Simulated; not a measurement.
## Electronic structure of CH7NSSi in real space

Input file:

```
crystal:
  periodic: [false, false, false]
  atoms:
    - {symbol: Si, position_ang: [-0.280520, 0.513813, -0.264492]}
    - {symbol: N, position_ang: [1.231050, 1.120843, 0.270043]}
    - {symbol: S, position_ang: [-0.361620, -0.163735, -2.309226]}
    - {symbol: H, position_ang: [0.488871, -1.188634, -2.128663]}
    - {symbol: H, position_ang: [-1.259968, 1.628831, -0.299657]}
    - {symbol: C, position_ang: [-0.776594, -0.851940, 0.898537]}
    - {symbol: H, position_ang: [1.911064, 0.487788, 0.660056]}
    - {symbol: H, position_ang: [1.684608, 1.864233, -0.236932]}
    - {symbol: H, position_ang: [-0.820135, -0.485724, 1.927085]}
    - {symbol: H, position_ang: [-0.060848, -1.677822, 0.858780]}
    - {symbol: H, position_ang: [-1.756009, -1.247753, 0.624571]}
basis:
  gaussian: {orbitals: def2-TZVPP}
hamiltonian: {xc: pbe0, dispersion: d4}
output: {orbitals: {seedname: orbitals}}
```

Run with:

```sh
dft run in.yaml --threads 4 --pin off --events-out ev --progress --plain --max-ram 9574MiB
```

The reactant side of a reaction path; geometry: PBE0-D4/def2-TZVP.

These are results of an electronic-structure code, RKS PBE0-D4/def2-TZVPP, not measurements.

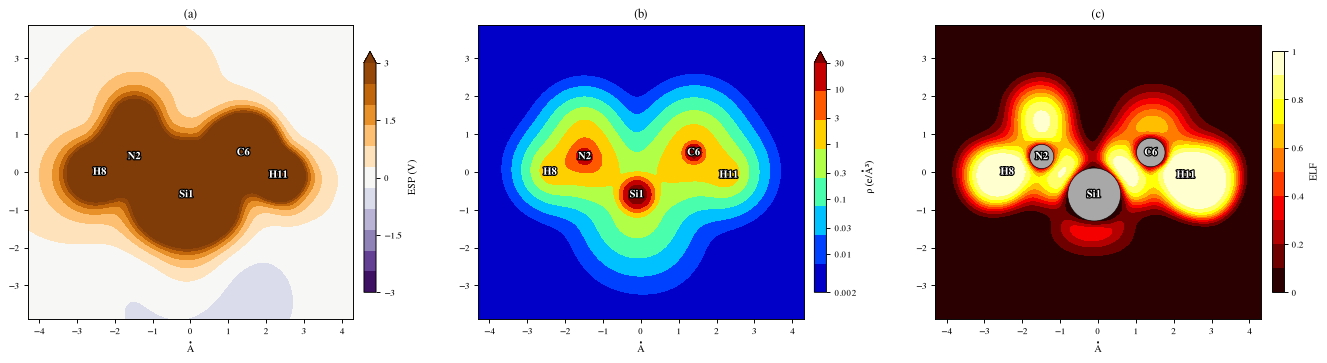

Figure 1. (a) electrostatic potential; (b) total electron density; (c) ELF on the plane of atoms Si1, C6 and H11. Grey discs cover the atomic cores in the ELF map.

Read the bonding off the picture.

Answer.
- The plane passes through Si, N, C and H nuclei.
- Si–N (1.71 Å): ρ is about 1.1 e/Å³ halfway; the ELF peaks at about 0.90 between the atoms: a polar covalent bond.
- C–Si (1.86 Å): the density is about 0.99 e/Å³ at the midpoint; the ELF peaks at about 0.95 between the atoms: a covalent bond.
- N–H (1.01 Å): the density is about 2.9 e/Å³ at the midpoint; the ELF climbs to about 1 towards the hydrogen, as it does in any bond to H: a covalent bond by its length.
- C–H (1.09 Å): ρ at the midpoint is about 2 e/Å³; the ELF climbs to about 1 towards the hydrogen: an ordinary covalent bond to hydrogen.
- In this plane, outside the dense part of the molecule, the potential is most negative (−0.4 V) near S3, which lies off the plane.

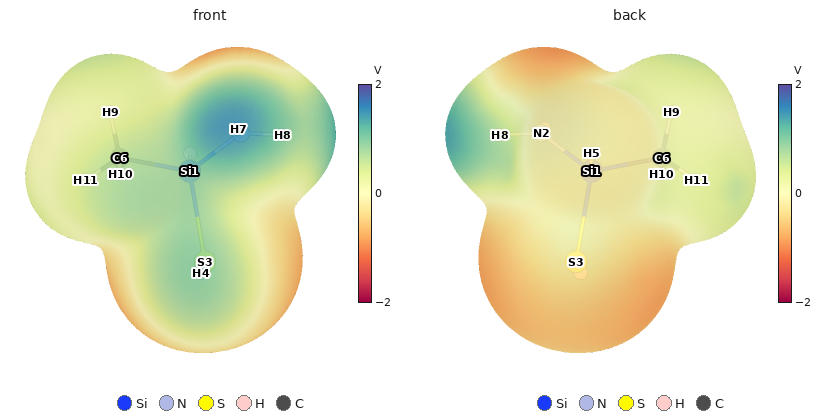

Figure 2. The molecular electrostatic potential painted on the density surface at 0.001 e/bohr³, seen from the front and from behind; red is negative and blue positive.

Which sites attract a positive test charge, and which a negative one?

Answer. A positive charge is drawn to the negative regions and a negative charge to the positive ones. The most negative region (about −0.9 V) lies over N2 and S3, the most positive (about +1.5 V) over H7.

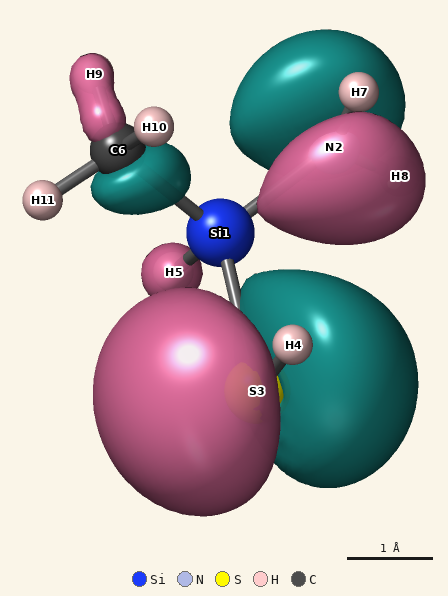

Figure 3. The HOMO at ±0.08 Å⁻³ᐟ² (teal and pink are the two phases), seen at a tilt.

Describe this orbital and give its energy.

Answer. Its weight (Hirshfeld) is mainly on S3 (about 65 %) and N2 (about 20 %). Its energy is −7.03 eV.

The PBE0-D4/def2-TZVPP run behind this (11 atoms in its input) took 1.4 s on 4 threads of Intel Xeon 6975P-C. The host was shared with other jobs. The program was a development build.
